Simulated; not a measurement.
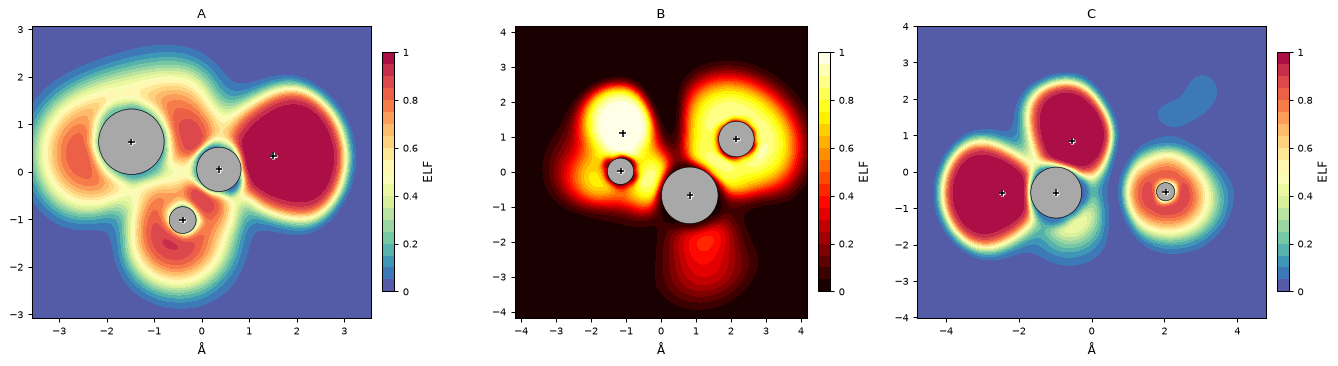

The electron localisation function of 3 systems, each on a plane through atoms (crosses mark nuclei in the plane; grey discs cover the cores).

The calculation used RKS PBE0-D4/def2-TZVPP.

System 1: C2H5AlCl2, the plane of atoms Al1, C5 and H8. A transition-state structure; geometry: PBE0-D4/def2-TZVP.

```xyz
10

Al   -0.2054   -1.1098    0.3512
H     1.3445   -0.8163   -0.1493
Cl   -1.1981   -2.3644   -1.0094
Cl   -0.2629   -1.4507    2.4228
C    -0.6333    0.8990   -0.0670
C     0.7180    0.7833   -0.4037
H    -1.3761    0.8907   -0.8559
H    -0.9041    1.3521    0.8793
H     1.0264    0.6811   -1.4380
H     1.4909    1.1351    0.2702
```

System 2: BHOSe, the molecular plane. Geometry: PBE0-D4/def2-TZVP.

```xyz
4

B    -0.2063    0.2728   -0.1329
O    -0.4755   -0.9516    0.2489
Se    1.4421   -0.5448    0.4508
H    -0.7602    1.2236   -0.5668
```

System 3: SiH4···HF···NH3, the plane of atoms H2, Si1 and H3. The reactant side of a reaction path; geometry: PBE0-D4/def2-TZVP.

| atom | x (Å) | y (Å) | z (Å) |
| --- | --- | --- | --- |
| Si | -0.7456 | 0.8858 | -1.6871 |
| H | -0.8361 | -0.5139 | -1.1936 |
| H | -0.8479 | 0.8356 | -3.1732 |
| H | 0.5754 | 1.4611 | -1.3369 |
| H | -1.8581 | 1.7048 | -1.1583 |
| H | 0.0117 | 0.1849 | 1.4063 |
| F | -0.5340 | 0.9792 | 1.3089 |
| H | 0.7861 | -1.6535 | 0.5892 |
| N | 0.9099 | -1.1557 | 1.4633 |
| H | 1.8965 | -0.9500 | 1.5654 |
| H | 0.6420 | -1.7784 | 2.2159 |

Which map belongs to which system?

Panel A is system 2, BHOSe: the plane holds B, O, Se and H. B–O (1.31 Å): the ELF peaks at about 0.90 between the atoms (a polar covalent bond). Panel B is system 1, C2H5AlCl2: the plane holds Al, Cl, C and H. C–Al (2.10 Å): the ELF peaks at about 0.90 between the atoms: a polar covalent bond. Panel C is system 3, SiH4···HF···NH3: the plane holds Si, H and F.

Timing: 3 timed runs behind this (PBE0-D4/def2-TZVPP; inputs of 4 to 11 atoms) took 0.85 to 2.6 s of wall time each, on 2 to 4 threads of various Arm Neoverse and Intel Xeon processors. Launch command of the longest: `dft run in.yaml --threads 2 --pin off --events-out ev --progress --plain --max-ram 4352MiB`. The hosts were shared, and the program was a development build.
